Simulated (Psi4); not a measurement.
Single-point calculation of SiH$_{4}$S (charge −1)

SiH$_{4}$S (Si(SH)H3), charge −1, multiplicity 2, computed with CAM-B3LYP/6-311+G**, UKS (Psi4 1.11).

The geometry is that of the parent species in another charge or spin state. The geometry comes from this level: GFN2-xTB.

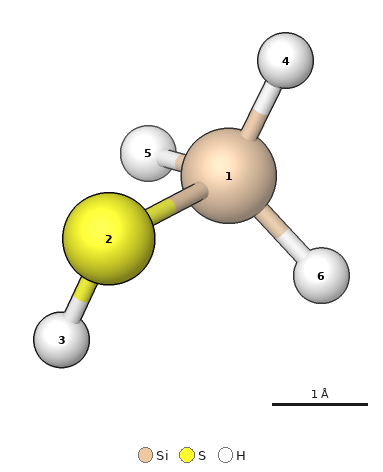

Figure 1. The input geometry (ball-and-stick view, seen at a tilt; atoms are numbered from 1 in the order of the input). Bond lengths as drawn: H–S 1.33 Å, H–Si 1.45 to 1.46 Å and S–Si 2.15 Å.

## Input file (job.py)
```python
import psi4

psi4.set_memory(1600000000)
psi4.set_num_threads(1)
psi4.set_output_file('h4ssi.out', False)

geom = psi4.geometry("""
-1 2
Si     0.201210    -0.014540    -0.544580
S      0.253720     0.019820     1.601470
H     -1.056810     0.059910     1.795240
H      1.606010    -0.020690    -0.909950
H     -0.503230     1.180600    -0.990160
H     -0.500900    -1.225100    -0.952020
symmetry c1
""")

psi4.set_options({
    'basis': '6-311+G**',
    'reference': 'uks',
    'puream': True,
    'scf_type': 'pk',
    'dft_radial_points': 150,
    'dft_spherical_points': 974,
    'maxiter': 150,
})

energy_value = psi4.energy("CAM-B3LYP")
print(f'CAM-B3LYP energy: {energy_value:.10f} Eh')
```

Launch command:
```bash
python job.py
```

## What the program printed
```
Psi4 1.11 release

   => Loading Basis Set <=

    Name: 6-311+G**
    Role: ORBITAL
    Keyword: BASIS

         ---------------------------------------------------------
                                   SCF
                              UKS Reference
                        1 Threads,   1525 MiB Core
         ---------------------------------------------------------

  ==> Geometry <==

    Molecular point group: c1
    Full point group: C1

    Geometry (in Angstrom), charge = -1, multiplicity = 2:

       Center              X                  Y                   Z               Mass
    ------------   -----------------  -----------------  -----------------  -----------------
         SI          -0.006396120843    -0.018003263382    -1.090083524562    27.976926534650
         S            0.046113879157     0.016356736618     1.055966475438    31.972071174400
         H           -1.264416120843     0.056446736618     1.249736475438     1.007825032230
         H            1.398403879157    -0.024153263382    -1.455453524562     1.007825032230
         H           -0.710836120843     1.177136736618    -1.535663524562     1.007825032230
         H           -0.708506120843    -1.228563263382    -1.497523524562     1.007825032230

  Running in c1 symmetry.

  Rotational constants: A =      2.22287  B =      0.21025  C =      0.20576 [cm^-1]
  Rotational constants: A =  66639.97602  B =   6303.05514  C =   6168.44614 [MHz]
  Nuclear repulsion =   89.527504102436609

  Charge       = -1
  Multiplicity = 2
  Electrons    = 35
  Nalpha       = 18
  Nbeta        = 17

  ==> Algorithm <==

  SCF Algorithm Type is PK.
  DIIS enabled.
  MOM disabled.
  Fractional occupation disabled.
  Guess Type is SAD.
  Energy threshold   = 1.00e-06
  Density threshold  = 1.00e-06
  Integral threshold = 1.00e-12

  ==> Primary Basis <==

  Basis Set: 6-311+G**
    Blend: 6-311+G**
    Number of shells: 44
    Number of basis functions: 84
    Number of Cartesian functions: 86
    Spherical Harmonics?: true
    Max angular momentum: 2

  ==> DFT Potential <==

   => LibXC <=

    Version 7.1.2

   => Composite Functional: CAM-B3LYP <=

    CAM-B3LYP Hyb-GGA Exchange-Correlation Functional

    Deriv               =              1
    GGA                 =           TRUE
    Meta                =          FALSE

    Exchange Hybrid     =           TRUE
    MP2 Hybrid          =          FALSE

   => Exchange Functionals <=

    0.3500         Becke 88 [omega = 0.3300]
    0.4600   Short-range recipe for B88 functional - erf [omega = 0.3300]

   => Exact (HF) Exchange <=

    0.4600            HF,LR [omega = 0.3300]
    0.1900               HF

   => Correlation Functionals <=

    0.1900   Vosko, Wilk & Nusair (VWN5)
    0.8100   Lee, Yang & Parr

   => LibXC Density Thresholds  <==

    XC_HYB_GGA_XC_CAM_B3LYP:  1.00E-14

   => Molecular Quadrature <=

    Radial Scheme          =       TREUTLER
    Pruning Scheme         =           NONE
    Nuclear Scheme         =       TREUTLER

    Blocking Scheme        =         OCTREE
    BS radius alpha        =              1
    Pruning alpha          =              1
    Radial Points          =            150
    Spherical Points       =            974
    Total Points           =         842564
    Total Blocks           =           5686
    Max Points             =            256
    Max Functions          =             83
    Weights Tolerance      =       1.00E-15

  ==> Integral Setup <==

  Using in-core PK algorithm.
   Calculation information:
      Number of atoms:                   6
      Number of AO shells:              44
      Number of primitives:             74
      Number of atomic orbitals:        86
      Number of basis functions:        84

      Integral cutoff                 1.00e-12
      Number of threads:                 1

  Performing in-core PK
  Using 19122705 doubles for integral storage.
  We computed 445131 shell quartets total.
  Whereas there are 490545 unique shell quartets.

  Computing range-separated integrals for PK
  We computed 445131 wK shell quartets total.
  Whereas there are 490545 wK unique shell quartets.

  ==> DiskJK: Disk-Based J/K Matrices <==

    J tasked:                  Yes
    K tasked:                  Yes
    wK tasked:                 Yes
    Omega:               3.300E-01
    Memory [MiB]:              379
    Schwarz Cutoff:          1E-12

  Cached 33.3% of DFT collocation blocks in 0.517 [GiB].

  Minimum eigenvalue in the overlap matrix is 2.1396140819E-03.
  Reciprocal condition number of the overlap matrix is 3.2638655932E-04.
    Using symmetric orthogonalization.

  ==> Pre-Iterations <==

  SCF Guess: Superposition of Atomic Densities via on-the-fly atomic UHF (no occupation information).

   -------------------------
    Irrep   Nso     Nmo
   -------------------------
     A         84      84
   -------------------------
    Total      84      84
   -------------------------

  ==> Iterations <==

                        Total Energy        Delta E     RMS |[F,P]|

   @UKS iter SAD:  -689.75744592941601   -6.89757e+02   0.00000e+00
   @UKS iter   1:  -689.91432229386271   -1.56876e-01   7.31101e-03 ADIIS/DIIS
   @UKS iter   2:  -689.97593144598761   -6.16092e-02   6.22643e-03 ADIIS/DIIS
   @UKS iter   3:  -690.09276008635629   -1.16829e-01   4.12160e-04 ADIIS/DIIS
   @UKS iter   4:  -690.09516777313945   -2.40769e-03   2.28896e-04 ADIIS/DIIS
   @UKS iter   5:  -690.09605372898784   -8.85956e-04   1.01799e-04 ADIIS/DIIS
   @UKS iter   6:  -690.09644952009489   -3.95791e-04   4.80991e-05 DIIS
   @UKS iter   7:  -690.09662092701251   -1.71407e-04   2.80061e-05 DIIS
   @UKS iter   8:  -690.09670081385650   -7.98868e-05   1.64194e-05 DIIS
   @UKS iter   9:  -690.09674737302134   -4.65592e-05   1.26843e-05 DIIS
   @UKS iter  10:  -690.09679507256214   -4.76995e-05   7.12029e-06 DIIS
   @UKS iter  11:  -690.09681193620327   -1.68636e-05   4.11493e-06 DIIS
   @UKS iter  12:  -690.09681771158364   -5.77538e-06   1.70958e-06 DIIS
   @UKS iter  13:  -690.09681833331604   -6.21732e-07   6.83460e-07 DIIS
  Energy and wave function converged.

  ==> Post-Iterations <==

   Electrons on quadrature grid:
      Nalpha   =   17.9999998996 ; deviation = -1.004e-07
      Nbeta    =   17.0000000054 ; deviation = 5.390e-09
      Ntotal   =   34.9999999050 ; deviation = -9.499e-08

   @Spin Contamination Metric:   9.504754346E-04
   @S^2 Expected:                7.500000000E-01
   @S^2 Observed:                7.509504754E-01
   @S   Expected:                5.000000000E-01
   @S   Observed:                5.000000000E-01

    Orbital Energies [Eh]
    ---------------------

    Alpha Occupied:

       1A    -88.741113     2A    -66.028803     3A     -7.834145
       4A     -5.797775     5A     -5.794398     6A     -5.789536
       7A     -5.205893     8A     -3.565676     9A     -3.563679
      10A     -3.563486    11A     -0.657652    12A     -0.465213
      13A     -0.325411    14A     -0.281607    15A     -0.270847
      16A     -0.225478    17A     -0.158590    18A      0.053894

    Alpha Virtual:

      19A      0.140643    20A      0.162634    21A      0.167056
      22A      0.176655    23A      0.198142    24A      0.205706
      25A      0.221458    26A      0.229864    27A      0.237852
      28A      0.245393    29A      0.284231    30A      0.304441
      31A      0.420314    32A      0.429508    33A      0.434384
      34A      0.487153    35A      0.500827    36A      0.525618
      37A      0.552359    38A      0.561410    39A      0.587767
      40A      0.605280    41A      0.688509    42A      0.733518
      43A      0.737751    44A      0.895117    45A      0.928532
      46A      0.930205    47A      1.004210    48A      1.057865
      49A      1.067352    50A      1.087791    51A      1.210875
      52A      1.307145    53A      1.409203    54A      1.411582
      55A      1.485444    56A      1.523277    57A      1.625943
      58A      1.628308    59A      1.697930    60A      1.702157
      61A      1.803211    62A      1.834398    63A      1.844209
      64A      1.949832    65A      1.952760    66A      2.063770
      67A      2.162020    68A      2.348589    69A      2.350351
      70A      2.375246    71A      2.802492    72A      2.807500
      73A      2.829017    74A      2.868893    75A      5.782146
      76A      8.086408    77A     11.575646    78A     11.659421
      79A     11.667293    80A     17.553983    81A     17.602940
      82A     17.635459    83A    141.179692    84A    189.193944

    Beta Occupied:

       1A    -88.740364     2A    -66.028467     3A     -7.833163
       4A     -5.797232     5A     -5.793309     6A     -5.788825
       7A     -5.205518     8A     -3.564565     9A     -3.563413
      10A     -3.563250    11A     -0.653459    12A     -0.461014
      13A     -0.322528    14A     -0.280381    15A     -0.269364
      16A     -0.222347    17A     -0.157017

    Beta Virtual:

      18A      0.137846    19A      0.144763    20A      0.160242
      21A      0.162565    22A      0.184432    23A      0.196637
      24A      0.203002    25A      0.229430    26A      0.231708
      27A      0.237214    28A      0.253641    29A      0.284027
      30A      0.304913    31A      0.420040    32A      0.427491
      33A      0.432043    34A      0.488297    35A      0.502139
      36A      0.525426    37A      0.550424    38A      0.559669
      39A      0.589065    40A      0.606146    41A      0.689429
      42A      0.736736    43A      0.740426    44A      0.896680
      45A      0.931069    46A      0.932135    47A      1.006576
      48A      1.058798    49A      1.068541    50A      1.090377
      51A      1.213686    52A      1.309277    53A      1.410056
      54A      1.412719    55A      1.485312    56A      1.527439
      57A      1.627470    58A      1.629805    59A      1.700458
      60A      1.704562    61A      1.805503    62A      1.834792
      63A      1.844782    64A      1.950655    65A      1.953590
      66A      2.064129    67A      2.162106    68A      2.348503
      69A      2.350380    70A      2.377893    71A      2.802170
      72A      2.808447    73A      2.829399    74A      2.868622
      75A      5.783318    76A      8.087744    77A     11.577199
      78A     11.659807    79A     11.667732    80A     17.554544
      81A     17.603810    82A     17.635955    83A    141.180033
      84A    189.194845

    Final Occupation by Irrep:
              A
    DOCC [    17 ]
    SOCC [     1 ]
    NA   [    18 ]
    NB   [    17 ]

  @UKS Final Energy:  -690.09681833331604

   => Energetics <=

    Nuclear Repulsion Energy =             89.5275041024366089
    One-Electron Energy =               -1137.5049844294858303
    Two-Electron Energy =                 394.4866852053770003
    DFT Exchange-Correlation Energy =     -36.6060232116438300
    Empirical Dispersion Energy =           0.0000000000000000
    VV10 Nonlocal Energy =                  0.0000000000000000
    Total Energy =                       -690.0968183333161505

  UHF NO Occupations:
  HONO-2 :   16  A 1.9999553
  HONO-1 :   17  A 1.9996197
  HONO-0 :   18  A 1.0000000
  LUNO+0 :   19  A 0.0003803
  LUNO+1 :   20  A 0.0000447
  LUNO+2 :   21  A 0.0000183
  LUNO+3 :   22  A 0.0000103

Computation Completed

Properties will be evaluated at   0.000000,   0.000000,   0.000000 [a0]

Properties computed using the SCF density matrix

 Multipole Moments:

 ------------------------------------------------------------------------------------
     Multipole            Electronic (a.u.)      Nuclear  (a.u.)        Total (a.u.)
 ------------------------------------------------------------------------------------

 L = 1.  Multiply by 2.5417464519 to convert [e a0] to [Debye]
 Dipole X            :          1.6840379           -1.2039031            0.4801348
 Dipole Y            :          0.0072248           -0.0178975           -0.0106727
 Dipole Z            :          2.9564045           -3.0322731           -0.0758686
 Magnitude           :                                                    0.4862092

 ------------------------------------------------------------------------------------

	total time  =         47 seconds =       0.78 minutes
```

## Standard output
```
CAM-B3LYP energy: -690.0968183333 Eh
```

## Key numbers

| quantity | value |
| --- | --- |
| outcome | converged |
| total energy | −690.096818 hartree |
| basis functions | 84 |
| ⟨S²⟩ | 0.751 |
| hardware | 1 thread of Intel Xeon (Sapphire Rapids), 12 GiB of memory available, shared host |
| wall time | 48 s |
| peak memory | 0.96 GiB |

## Remarks

Also noted for this run: unbound anion.
